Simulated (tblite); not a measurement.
**A workflow on BSiH3SeS (SMILES [SeH][SiH]1BS1)**

Wanted: the energy (IPEA1-xTB), then the energy (IPEA1-xTB), then a single-point energy, then the energy, then the energy of BSiH3SeS. The setting varied is the accuracy. Input form: an ASE script.

The results are computed with tblite 0.8.0.

8 further runs of the same task are left out: 1 that didn't finish, 7 set aside as unsound or not needed.

### Step 1. Starting point

BSiH3SeS: 7 atoms, total charge 0, spin state singlet. As SMILES, `[SeH][SiH]1BS1`. Geometry: a GFN2-xTB relaxation, a rough one for these elements and not checked as a minimum. This is one conformer, not always the lowest.

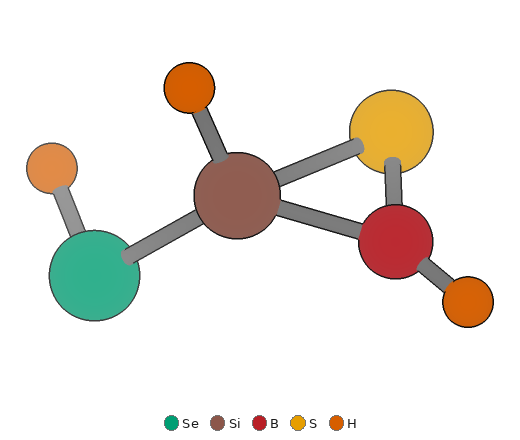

The structure, seen from a chosen angle (selenium teal, silicon brown, boron red, sulfur amber, hydrogen orange).

### Step 2. A single-point energy at IPEA1-xTB (accuracy 3) (run 4)

job.py reads:

```python
"""IPEA1-xTB single point with ASE"""
import json
import numpy as np
from ase import Atom, Atoms
from tblite.ase import TBLite
from ase.units import kJ, mol as mol_
from ase.units import Debye

atoms = Atoms([
    Atom("Se", (-1.365670, 1.445020, -1.077410)),
    Atom("Si", (0.341570, 0.463970, 0.117700)),
    Atom("B", (0.075820, -0.906210, 1.425690)),
    Atom("S", (0.299730, -1.826510, -0.025170)),
    Atom("H", (-0.792790, 1.217560, -2.373300)),
    Atom("H", (1.571520, 0.796520, -0.595960)),
    Atom("H", (-0.130180, -1.190340, 2.528440)),
])
start = atoms.get_positions()

atoms.calc = TBLite(method="IPEA1-xTB", accuracy=3)
print(f"E: {atoms.get_potential_energy() / (kJ / mol_):.6f} kJ/mol")
print(f"Dipole: {np.linalg.norm(atoms.get_dipole_moment()) / Debye:.4f} D")
print("Charges:", np.round(atoms.get_charges(), 4))
json.dump(dict(energy=atoms.get_potential_energy(), forces=atoms.get_forces().tolist(), dipole=atoms.get_dipole_moment().tolist(), charges=atoms.get_charges().tolist(),
               symbols=atoms.get_chemical_symbols(), start=start.tolist(), final=atoms.positions.tolist()), open("results.json", "w"))
```

Run with:

```sh
$ python job.py
```

Log:

```text
------------------------------------------------------------
  cycle        total energy    energy error   density error
------------------------------------------------------------
      1     -12.42676935830  -1.2541473E+01   4.3149913E-01
      2     -12.45544404846  -2.8674690E-02   2.9460764E-01
      3     -12.45863335426  -3.1893058E-03   1.5027990E-01
      4     -12.48129114616  -2.2657792E-02   7.6806378E-03
      5     -12.48134943082  -5.8284661E-05   2.4826394E-03
      6     -12.48135712969  -7.6988681E-06   1.1452777E-03
      7     -12.48135889845  -1.7687581E-06   5.9409836E-04
      8     -12.48135920301  -3.0456118E-07   1.0544357E-04
      9     -12.48135920966  -6.6541457E-09   1.2956849E-05
------------------------------------------------------------

 total:                                   0.004 sec
E: -32769.804096 kJ/mol
Dipole: 2.3438 D
Charges: [-0.1091  0.198  -0.0656 -0.1084  0.1168 -0.0265 -0.0051]
```

It took 0.12 s on 1 thread of Intel Xeon Platinum 8559C (Emerald Rapids), shared host.

### Step 3. A single-point energy at IPEA1-xTB (run 5)

job.py reads:

```python
"""IPEA1-xTB single point with ASE"""
import json
import numpy as np
from ase import Atoms
from tblite.ase import TBLite
from ase.units import Hartree
from ase.units import Debye

molecule = Atoms(
    symbols=["Se", "Si", "B", "S", "H", "H", "H"],
    positions=[
        [-1.365670, 1.445020, -1.077410],
        [0.341570, 0.463970, 0.117700],
        [0.075820, -0.906210, 1.425690],
        [0.299730, -1.826510, -0.025170],
        [-0.792790, 1.217560, -2.373300],
        [1.571520, 0.796520, -0.595960],
        [-0.130180, -1.190340, 2.528440],
    ],
)
start = molecule.get_positions()

molecule.calc = TBLite(method="IPEA1-xTB", charge=0, accuracy=1)
print(f"E: {molecule.get_potential_energy() / Hartree:.6f} Eh")
print(f"Dipole: {np.linalg.norm(molecule.get_dipole_moment()) / Debye:.4f} D")
for a, q in zip(molecule, molecule.get_charges()):
    print(f"{a.symbol}{a.index + 1} {q:+.4f}")
json.dump(dict(energy=molecule.get_potential_energy(), forces=molecule.get_forces().tolist(), dipole=molecule.get_dipole_moment().tolist(), charges=molecule.get_charges().tolist(),
               symbols=molecule.get_chemical_symbols(), start=start.tolist(), final=molecule.positions.tolist()), open("results.json", "w"))
```

Run with:

```sh
$ python job.py
```

Log:

```text
------------------------------------------------------------
  cycle        total energy    energy error   density error
------------------------------------------------------------
      1     -12.42676935830  -1.2541473E+01   4.3149913E-01
      2     -12.45544404846  -2.8674690E-02   2.9460764E-01
      3     -12.45863335426  -3.1893058E-03   1.5027990E-01
      4     -12.48129114616  -2.2657792E-02   7.6806378E-03
      5     -12.48134943082  -5.8284661E-05   2.4826394E-03
      6     -12.48135712969  -7.6988681E-06   1.1452777E-03
      7     -12.48135889845  -1.7687581E-06   5.9409836E-04
      8     -12.48135920301  -3.0456118E-07   1.0544357E-04
      9     -12.48135920966  -6.6541457E-09   1.2956849E-05
------------------------------------------------------------

 total:                                   0.004 sec
E: -12.481359 Eh
Dipole: 2.3438 D
Se1 -0.1091
Si2 +0.1980
B3 -0.0656
S4 -0.1084
H5 +0.1168
H6 -0.0265
H7 -0.0051
```

Wall time 0.12 s (1 thread of Intel Xeon Platinum 8559C (Emerald Rapids), shared host).

Run 6 isn't shown in full; the table further down has it.

### Step 4. The energy at IPEA1-xTB (run 7)

script.py reads:

```python
# IPEA1-xTB single point with ASE
import json
import numpy as np
from ase import Atoms
from tblite.ase import TBLite
from ase.units import Hartree
from ase.units import Debye

molecule = Atoms(
    symbols=["Se", "Si", "B", "S", "H", "H", "H"],
    positions=[
        [-1.365670, 1.445020, -1.077410],
        [0.341570, 0.463970, 0.117700],
        [0.075820, -0.906210, 1.425690],
        [0.299730, -1.826510, -0.025170],
        [-0.792790, 1.217560, -2.373300],
        [1.571520, 0.796520, -0.595960],
        [-0.130180, -1.190340, 2.528440],
    ],
)
start = molecule.get_positions()

molecule.calc = TBLite(method="IPEA1-xTB", charge=0, multiplicity=1, accuracy=0.1)
print(f"E: {molecule.get_potential_energy() / Hartree:.6f} Eh")
print(f"Dipole: {np.linalg.norm(molecule.get_dipole_moment()) / Debye:.4f} D")
print("Charges:", np.round(molecule.get_charges(), 4))
json.dump(dict(energy=molecule.get_potential_energy(), forces=molecule.get_forces().tolist(), dipole=molecule.get_dipole_moment().tolist(), charges=molecule.get_charges().tolist(),
               symbols=molecule.get_chemical_symbols(), start=start.tolist(), final=molecule.positions.tolist()), open("results.json", "w"))
```

Run with:

```sh
$ python script.py
```

Log:

```text
------------------------------------------------------------
  cycle        total energy    energy error   density error
------------------------------------------------------------
      1     -12.42676935830  -1.2541473E+01   4.3149913E-01
      2     -12.45544404846  -2.8674690E-02   2.9460764E-01
      3     -12.45863335426  -3.1893058E-03   1.5027990E-01
      4     -12.48129114616  -2.2657792E-02   7.6806378E-03
      5     -12.48134943082  -5.8284661E-05   2.4826394E-03
      6     -12.48135712969  -7.6988681E-06   1.1452777E-03
      7     -12.48135889845  -1.7687581E-06   5.9409836E-04
      8     -12.48135920301  -3.0456118E-07   1.0544357E-04
      9     -12.48135920966  -6.6541457E-09   1.2956849E-05
     10     -12.48135920979  -1.2541967E-10   5.7386553E-06
     11     -12.48135920987  -7.6791906E-11   3.2837758E-07
------------------------------------------------------------

 total:                                   0.005 sec
E: -12.481359 Eh
Dipole: 2.3437 D
Charges: [-0.1091  0.1979 -0.0656 -0.1084  0.1168 -0.0265 -0.0051]
```

Run time: 0.14 s. Hardware: 1 thread of Intel Xeon Platinum 8559C (Emerald Rapids), shared host.

### Step 5. A single-point energy at IPEA1-xTB (run 8)

script.py reads:

```python
import json
import numpy as np
from ase import Atoms
from tblite.ase import TBLite
from ase.units import kcal, mol as mol_
from ase.units import Debye

mol = Atoms(
    symbols=["Se", "Si", "B", "S", "H", "H", "H"],
    positions=[
        [-1.365670, 1.445020, -1.077410],
        [0.341570, 0.463970, 0.117700],
        [0.075820, -0.906210, 1.425690],
        [0.299730, -1.826510, -0.025170],
        [-0.792790, 1.217560, -2.373300],
        [1.571520, 0.796520, -0.595960],
        [-0.130180, -1.190340, 2.528440],
    ],
)
start = mol.get_positions()

mol.calc = TBLite(method="IPEA1-xTB", charge=0, accuracy=0.01)
print(f"Potential energy: {mol.get_potential_energy() / (kcal / mol_):.6f} kcal/mol")
print(f"Dipole: {np.linalg.norm(mol.get_dipole_moment()) / Debye:.4f} D")
print("Charges:", np.round(mol.get_charges(), 4))
json.dump(dict(energy=mol.get_potential_energy(), forces=mol.get_forces().tolist(), dipole=mol.get_dipole_moment().tolist(), charges=mol.get_charges().tolist(),
               symbols=mol.get_chemical_symbols(), start=start.tolist(), final=mol.positions.tolist()), open("results.json", "w"))
```

Run with:

```sh
$ python script.py
```

Log:

```text
------------------------------------------------------------
  cycle        total energy    energy error   density error
------------------------------------------------------------
      1     -12.42676935830  -1.2541473E+01   4.3149913E-01
      2     -12.45544404846  -2.8674690E-02   2.9460764E-01
      3     -12.45863335426  -3.1893058E-03   1.5027990E-01
      4     -12.48129114616  -2.2657792E-02   7.6806378E-03
      5     -12.48134943082  -5.8284661E-05   2.4826394E-03
      6     -12.48135712969  -7.6988681E-06   1.1452777E-03
      7     -12.48135889845  -1.7687581E-06   5.9409836E-04
      8     -12.48135920301  -3.0456118E-07   1.0544357E-04
      9     -12.48135920966  -6.6541457E-09   1.2956849E-05
     10     -12.48135920979  -1.2541967E-10   5.7386553E-06
     11     -12.48135920987  -7.6791906E-11   3.2837758E-07
     12     -12.48135920987   1.0658141E-14   2.2597294E-07
     13     -12.48135920987  -1.1901591E-13   7.7861159E-09
------------------------------------------------------------

 total:                                   0.005 sec
Potential energy: -7832.171151 kcal/mol
Dipole: 2.3437 D
Charges: [-0.1091  0.1979 -0.0656 -0.1084  0.1168 -0.0265 -0.0051]
```

It took 0.14 s on 1 thread of Intel Xeon Platinum 8559C (Emerald Rapids), shared host.

### Step 6. The series

| run | level | accuracy | energy (Eh) | dipole moment (D) | largest force (eV/Å) | wall time |
| --- | --- | --- | --- | --- | --- | --- |
| 4 | IPEA1-xTB (accuracy 3) | 3 | -12.481359 | 2.34 | 2.622 | 0.12 s |
| 5 | IPEA1-xTB | 1 | -12.481359 | 2.34 | 2.622 | 0.12 s |
| 6 | IPEA1-xTB | 0.3 | -12.481359 | 2.34 | 2.622 | 0.12 s |
| 7 | IPEA1-xTB | 0.1 | -12.481359 | 2.34 | 2.622 | 0.14 s |
| 8 | IPEA1-xTB | 0.01 | -12.481359 | 2.34 | 2.622 | 0.14 s |

Convergence of the total energy of singlet BSiH3SeS with the accuracy, against the last point:

| accuracy | from the last (mEh) | wall time |
| --- | --- | --- |
| 3 | +0.000 | 0.12 s |
| 1 | +0.000 | 0.12 s |
| 0.3 | +0.000 | 0.12 s |
| 0.1 | +0.000 | 0.14 s |
| 0.01 | +0.000 | 0.14 s |

Convergence of the dipole moment of singlet BSiH3SeS with the accuracy, against the last point:

| accuracy | from the last (D) | wall time |
| --- | --- | --- |
| 3 | +0.0002 | 0.12 s |
| 1 | +0.0002 | 0.12 s |
| 0.3 | -0.0001 | 0.12 s |
| 0.1 | -0.0000 | 0.14 s |
| 0.01 | +0.0000 | 0.14 s |

### Step 7. What came out

| quantity | value |
| --- | --- |
| run 8, IPEA1-xTB: total energy | -12.48136 Eh |
| run 8, IPEA1-xTB: dipole moment | 2.34 D |
| run 8, IPEA1-xTB: largest force on an atom | 2.622 eV/Å |

**Reading.** The total energy agrees within 0.001 eV over the runs. All runs together took 0.64 s, the longest 0.14 s.
